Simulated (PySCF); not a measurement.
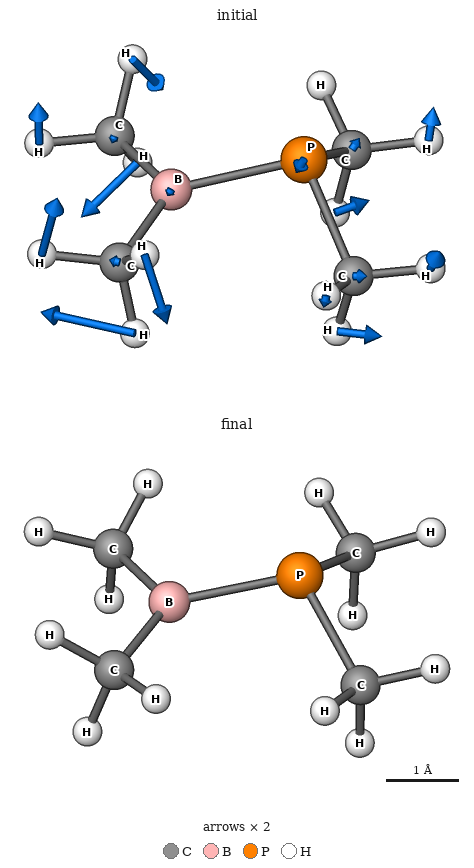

The structure of C4H12BP before (top) and after (bottom) a relaxation, at one scale. The blue arrows give the displacements, 2 times their true length.

Style: ball-and-stick. Shown from a free direction.

The start comes from GFN2-xTB. Its atoms were then displaced at random by about 0.01 Å.

Theory: PySCF 2.14.0, density-fitted response routines, PBE0-D3(BJ)/def2-SVP geometry optimisation, gas phase. 

> What changed between the two?

The largest move after the best rigid fit is that of an H atom, 0.74 Å. Largest moves by element: H 0.74 Å, P 0.14 Å, C 0.10 Å, B 0.06 Å. Among the contacts that change: B–P 1.928 → 1.880 Å, C–H 1.060 → 1.106 Å, B–C 1.596 → 1.575 Å, C–P 1.830 → 1.847 Å. Bond angles that change, for instance: B–P–C 101.9° → 108.7°, B–C–H 110.0° → 115.1°, B–C–H 111.9° → 116.2°. Among other motions, groups turn about B–C by about 35°, B–C by about 25°. After 12 geometry steps the energy has fallen by 21.0 kJ/mol.

Run time: the PBE0-D3(BJ)/def2-SVP geometry optimisation behind this (18 atoms in its input) took 1.7 min (wall time) on one thread of Arm Neoverse V2, with a peak memory of 0.6 GiB. The host was shared, so the time is rough.
